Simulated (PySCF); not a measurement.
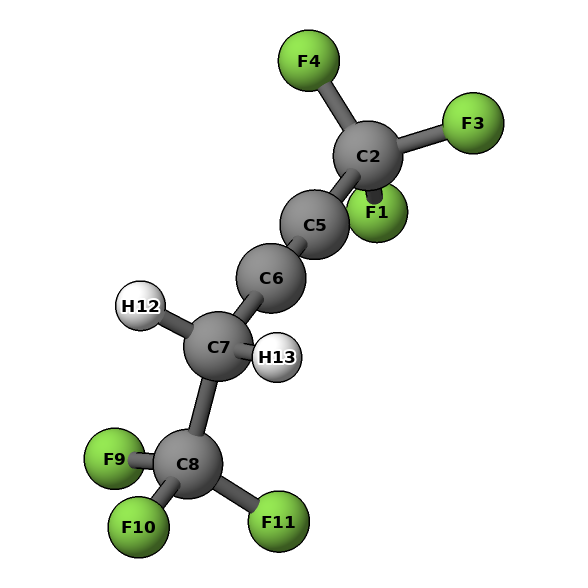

Geometry: an end point of a reaction path computed with GFN2-xTB. Level of theory: GIAO PBE0/pcSseg-1 NMR shielding, non-relativistic, gas phase (PySCF 2.14.0). Principal shieldings σ11 ≤ σ22 ≤ σ33, span Ω = σ33 − σ11, skew κ = 3(σiso − σ22)/Ω.

Give the shielding tensors of the F atoms.

```json
{"atom": "F1", "σ11": "149.5", "σ22": "225.3", "σ33": "339.5", "σiso": "238.1", "Ω": "190.0", "κ": "0.20"}
{"atom": "F3, F4", "σ11": "144.6", "σ22": "216.5", "σ33": "341.0", "σiso": "234.0", "Ω": "196.4", "κ": "0.27"}
{"atom": "F9, F11", "σ11": "169.9", "σ22": "248.5", "σ33": "334.9", "σiso": "251.1", "Ω": "165.0", "κ": "0.05"}
{"atom": "F10", "σ11": "165.4", "σ22": "240.3", "σ33": "338.7", "σiso": "248.1", "Ω": "173.3", "κ": "0.13"}
```

Shieldings and span in ppm.

Time and hardware: the PBE0/pcSseg-1 NMR shielding run behind this (13 atoms in its input) took 22 s (wall time) on one thread of Arm Neoverse V2, with a peak memory of 0.84 GiB. The host was shared with other jobs.
